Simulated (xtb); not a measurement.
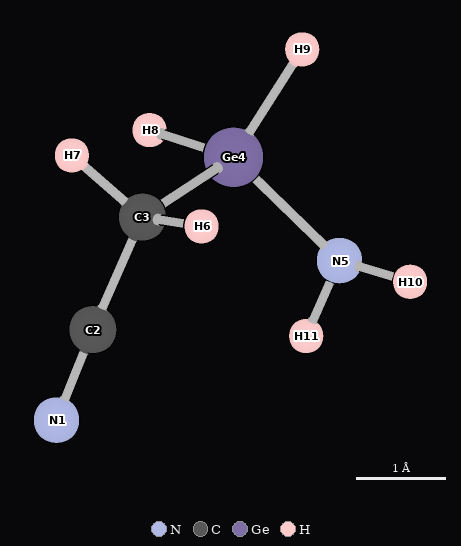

**Figure 1.** The structure (ball-and-stick view, seen at a tilt; atoms are numbered from 1 in the order of the input). Sticks mark near contacts.

## Run report: C$_{2}$H$_{6}$GeN$_{2}$, frequency calculation (part 1 of 2)

System: C$_{2}$H$_{6}$GeN$_{2}$, SMILES N#C[CH2][GeH2][NH2].
Method: GFN2-xTB (xtb 6.7.1 later snapshot).

The geometry was optimised with GFN2-xTB.

### Input file (coord)
```
$coord
      3.102476762366     -4.086154799278      1.025252011654  n
      2.405980404612     -2.102358108169      1.536593003717  c
      1.441464190603      0.359047963679      2.054737009828  c
     -1.746465987118      0.869727551598      0.016572898113  ge
     -1.438005991795      0.195964599124     -3.306132546817  n
      2.850576269953      1.771693830882      1.528372695075  h
      1.042316238560      0.538269589338      4.066633928411  h
     -3.777203475163     -0.853551495971      0.973756974758  h
     -2.518173444631      3.594089013687      0.220379860654  h
     -0.306041145883      1.330688445178     -4.344215798857  h
     -1.056923821503     -1.617378795545     -3.771950036537  h
$end
```

### File xcontrol
```
$hess
   sccacc=0.05
$end
```

Machine: 1 thread of Arm Neoverse V1, 24 GiB of memory available, shared host.

Command:
```bash
xtb coord --gfn 2 --input xcontrol --hess -P 1 | tee run.log
```

### Output
```
* xtb version 6.7.1
   ID    Z sym.   atoms
    1    7 n      1, 5
    2    6 c      2, 3
    3   32 ge     4
    4    1 h      6-11

           -------------------------------------------------
          |                Calculation Setup                |
           -------------------------------------------------

          program call               : xtb coord --gfn 2 --input xcontrol --hess -P 1
          coordinate file            : coord
          omp threads                :                     1

           -------------------------------------------------
          |                 G F N 2 - x T B                 |
           -------------------------------------------------

      * Hamiltonian:
        H0-scaling (s, p, d)           1.850000    2.230000    2.230000
        zeta-weighting                 0.500000
      * Dispersion:
        s8                             2.700000
        a1                             0.520000
        a2                             5.000000
        s9                             5.000000
      * Repulsion:
        kExp                           1.500000    1.000000
        rExp                           1.000000
      * Coulomb:
        alpha                          2.000000
        third order                    shell-resolved
        anisotropic                    true
        a3                             3.000000
        a5                             4.000000
        cn-shift                       1.200000
        cn-exp                         4.000000
        max-rad                        5.000000

          ...................................................
          :                      SETUP                      :
          :.................................................:
          :  # basis functions                  32          :
          :  # atomic orbitals                  31          :
          :  # shells                           17          :
          :  # electrons                        28          :
          :  max. iterations                   250          :
          :  Hamiltonian                  GFN2-xTB          :
          :  restarted?                      false          :
          :  GBSA solvation                  false          :
          :  PC potential                    false          :
          :  electronic temp.          300.0000000     K    :
          :  accuracy                    1.0000000          :
          :  -> integral cutoff          0.2500000E+02      :
          :  -> integral neglect         0.1000000E-07      :
          :  -> SCF convergence          0.1000000E-05 Eh   :
          :  -> wf. convergence          0.1000000E-03 e    :
          :  Broyden damping             0.4000000          :
          :  net charge                          0          :
          :  unpaired electrons                  0          :
          ...................................................

 iter      E             dE          RMSdq      gap      omega  full diag
   1    -14.9011055 -0.149011E+02  0.844E+00    4.94       0.0  T
   2    -14.8504424  0.506631E-01  0.109E+01    5.90       1.0  T
   3    -15.2720836 -0.421641E+00  0.439E+00    5.98       1.0  T
   4    -15.2546800  0.174036E-01  0.341E+00    5.52       1.0  T
   5    -15.2845284 -0.298484E-01  0.505E-01    5.30       1.0  T
   6    -15.2863107 -0.178239E-02  0.312E-01    5.35       1.0  T
   7    -15.2864589 -0.148205E-03  0.211E-01    5.41       1.0  T
   8    -15.2865301 -0.711078E-04  0.520E-02    5.44       1.0  T
   9    -15.2865323 -0.226220E-05  0.167E-02    5.44       1.8  T
  10    -15.2865326 -0.236731E-06  0.538E-03    5.43       5.6  T
  11    -15.2865326 -0.855813E-07  0.964E-04    5.43      31.3  T
  12    -15.2865326 -0.223248E-08  0.387E-04    5.43      77.8  T

   *** convergence criteria satisfied after 12 iterations ***

         #    Occupation            Energy/Eh            Energy/eV
      -------------------------------------------------------------
         1        2.0000           -0.6579674             -17.9042
       ...           ...                  ...                  ...
         8        2.0000           -0.4954416             -13.4817
         9        2.0000           -0.4733109             -12.8794
        10        2.0000           -0.4586083             -12.4794
        11        2.0000           -0.4463388             -12.1455
        12        2.0000           -0.4371988             -11.8968
        13        2.0000           -0.4194102             -11.4127
        14        2.0000           -0.3992192             -10.8633 (HOMO)
        15                         -0.1995410              -5.4298 (LUMO)
        16                         -0.1979768              -5.3872
        17                         -0.1174554              -3.1961
        18                         -0.0899659              -2.4481
        19                         -0.0600324              -1.6336
       ...                                ...                  ...
        31                          1.1860096              32.2730
      -------------------------------------------------------------
                  HL-Gap            0.1996782 Eh            5.4335 eV
             Fermi-level           -0.2993801 Eh           -8.1465 eV

 SCC (total)                   0 d,  0 h,  0 min,  0.005 sec
 SCC setup                      ...        0 min,  0.000 sec (  1.325%)
 Dispersion                     ...        0 min,  0.000 sec (  1.015%)
 classical contributions        ...        0 min,  0.000 sec (  0.167%)
 integral evaluation            ...        0 min,  0.001 sec ( 12.645%)
 iterations                     ...        0 min,  0.003 sec ( 58.746%)
 molecular gradient             ...        0 min,  0.001 sec ( 24.754%)
 printout                       ...        0 min,  0.000 sec (  1.120%)

         :::::::::::::::::::::::::::::::::::::::::::::::::::::
         ::                     SUMMARY                     ::
         :::::::::::::::::::::::::::::::::::::::::::::::::::::
         :: total energy             -15.061564824841 Eh    ::
         :: gradient norm              0.000059350651 Eh/a0 ::
         :: HOMO-LUMO gap              5.433519311631 eV    ::
         ::.................................................::
         :: SCC energy               -15.286520878063 Eh    ::
         :: -> isotropic ES            0.018258467096 Eh    ::
         :: -> anisotropic ES          0.003419710871 Eh    ::
         :: -> anisotropic XC          0.020048506913 Eh    ::
         :: -> dispersion             -0.006282409677 Eh    ::
         :: repulsion energy           0.224956053223 Eh    ::
         :: add. restraining           0.000000000000 Eh    ::
         :: total charge               0.000000000000 e     ::
         :::::::::::::::::::::::::::::::::::::::::::::::::::::

           -------------------------------------------------
          |                Numerical Hessian                |
           -------------------------------------------------
step length          :   0.00500
SCC accuracy         :   0.05000
Hessian scale factor :   1.00000
frozen atoms in %    :   0.00000    0
RMS gradient         :   0.00006
estimated CPU  time      0.00 min

writing file <hessian>, containing the non-mass-weighted Hessian matrix in atomic units (Eₕ/Bohr²).

 projected vibrational frequencies (cm⁻¹)
eigval :       -0.00    -0.00    -0.00     0.00     0.00     0.00
eigval :       50.26   101.83   179.17   191.27   368.57   398.91
eigval :      426.77   536.58   560.05   607.91   659.39   699.66
eigval :      748.81   802.02   813.32  1008.21  1056.87  1126.67
eigval :     1393.88  1489.28  1969.41  2039.91  2391.01  2951.77
eigval :     2980.50  3417.24  3441.42
           -------------------------------------------------
          |                Property Printout                |
           -------------------------------------------------

    * Orbital Energies and Occupations

         #    Occupation            Energy/Eh            Energy/eV
      -------------------------------------------------------------
         1        2.0000           -0.6579689             -17.9042
         2        2.0000           -0.6407165             -17.4348
         3        2.0000           -0.6171979             -16.7948
         4        2.0000           -0.5946502             -16.1813
         5        2.0000           -0.5345364             -14.5455
         6        2.0000           -0.5247097             -14.2781
         7        2.0000           -0.5206051             -14.1664
         8        2.0000           -0.4954415             -13.4816
         9        2.0000           -0.4733103             -12.8794
        10        2.0000           -0.4586084             -12.4794
        11        2.0000           -0.4463400             -12.1455
        12        2.0000           -0.4371986             -11.8968
        13        2.0000           -0.4194101             -11.4127
        14        2.0000           -0.3992170             -10.8632 (HOMO)
        15                         -0.1995416              -5.4298 (LUMO)
        16                         -0.1979773              -5.3872
        17                         -0.1174565              -3.1962
        18                         -0.0899672              -2.4481
        19                         -0.0600340              -1.6336
        20                         -0.0548615              -1.4929
        21                          0.0696803               1.8961
        22                          0.0914200               2.4877
        23                          0.1149509               3.1280
        24                          0.1599754               4.3532
        25                          0.1733178               4.7162
       ...                                ...                  ...
        31                          1.1860087              32.2729
      -------------------------------------------------------------
                  HL-Gap            0.1996754 Eh            5.4334 eV
             Fermi-level           -0.2993793 Eh           -8.1465 eV

     #   Z          covCN         q      C6AA      α(0)
     1   7          0.911    -0.266    26.893     7.500
     2   6          1.941     0.113    28.303     8.591
     3   6          3.705    -0.104    22.650     6.804
     4  32          3.638     0.173   168.612    23.330
     5   7          2.554    -0.362    29.355     8.047
     6   1          0.924     0.062     2.174     2.306
     7   1          0.925     0.064     2.148     2.292
     8   1          0.938    -0.009     3.221     2.806
     9   1          0.937    -0.013     3.291     2.836
    10   1          0.861     0.169     1.281     1.773
    11   1          0.861     0.174     1.249     1.750

 Mol. C6AA /au·bohr⁶  :       1787.343405
 Mol. C8AA /au·bohr⁸  :      66535.867211
 Mol. α(0) /au        :         68.035327

Wiberg/Mayer (AO) data.
largest (>0.10) Wiberg bond orders for each atom
```

The xtb run behind this (11 atoms in its input) took 0.31 s of wall time on one thread of Arm Neoverse V1. The machine was shared, so the time is rough.
